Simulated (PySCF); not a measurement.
C4H14N2Si

The calculation's input:

```
{"job": {"kind": "nmr", "xc": "PBE0", "basis": "pcSseg-1"}, "charge": 0, "multiplicity": 1}
C     -2.805272     0.451876     0.325681
C     -2.089141    -0.706978    -0.353558
C     -0.793960    -0.275568    -1.033983
Si     0.530717     0.342876     0.188332
N      0.649238    -0.484560     1.701945
N      2.036671     0.023063    -0.581581
C      3.295111     0.364163     0.035022
H     -2.190453     0.872280     1.116863
H     -3.015905     1.239036    -0.395115
H     -3.747852     0.120725     0.757692
H     -1.866871    -1.478902     0.387297
H     -2.763001    -1.150566    -1.093533
H     -0.404396    -1.124209    -1.599673
H     -1.029426     0.500011    -1.763940
H      0.281784     1.743581     0.575707
H      1.117837    -1.376679     1.712950
H     -0.164131    -0.520242     2.293796
H      2.076351     0.137289    -1.583009
H      4.087480    -0.286642    -0.341609
H      3.200325     0.221773     1.107507
H      3.585973     1.404616    -0.147856
```

Launched as:

```sh
OMP_NUM_THREADS=1 python probes_run.py task.json out
```

Geometry: GFN2-xTB.

All numbers below come from PBE0/pcSseg-1, SCF density, gas phase, non-relativistic in PySCF.

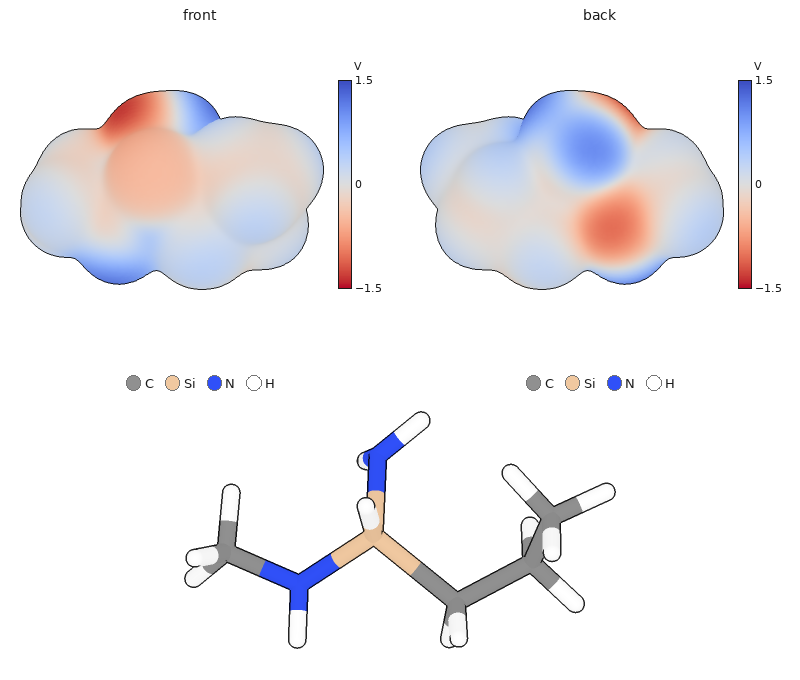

Figure 1. The electrostatic potential painted on the density surface at 0.001 e/bohr³, seen from the front and from behind; red is negative and blue positive. The bare structure is drawn below in the same view.

Which sites attract a positive test charge, and which a negative one?

A positive charge is drawn to the negative regions and a negative charge to the positive ones. The most negative region (about −1.3 V) lies over N5, the most positive (about +1.1 V) over H17 and H18. N5 is a likely acceptor of a hydrogen bond.

What dipole moment does the calculation give?

Its dipole moment is 0.89 D.

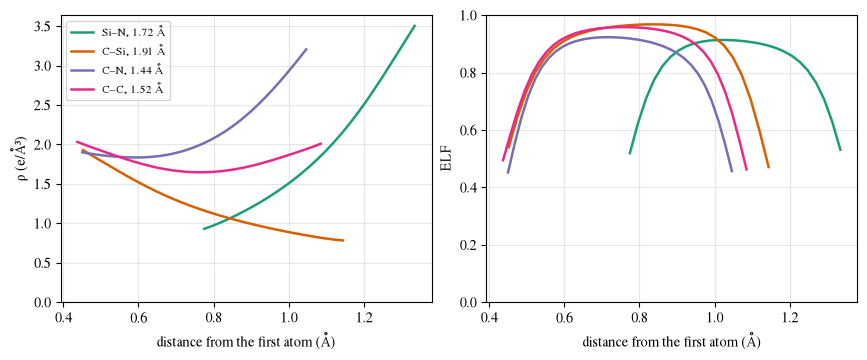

Figure 2. Total electron density and electron localisation function along straight lines between neighbouring atoms. The curves leave out the atomic cores.

What kind of bonding do the profiles show?

Si–N (1.72 Å): ρ is about 1.1 e/Å³ halfway; the ELF peaks at about 0.90 between the atoms: a polar covalent bond.
C–Si (1.91 Å): ρ at the midpoint is about 0.93 e/Å³; the ELF peaks at about 0.95 between the atoms: localised, covalent bonding.
C–N (1.44 Å): ρ at the midpoint is about 1.9 e/Å³; the ELF peaks at about 0.90 between the atoms, as expected for localised, covalent bonding.
C–C (1.52 Å): ρ at the midpoint is about 1.6 e/Å³; the ELF peaks at about 0.95 between the atoms: localised, covalent bonding.

Run time: the PBE0/pcSseg-1 NMR shielding run behind this (21 atoms in its input) took 73 s (wall time) on one thread of Arm Neoverse N1, with a peak memory of 0.86 GiB. The host was shared with other jobs.
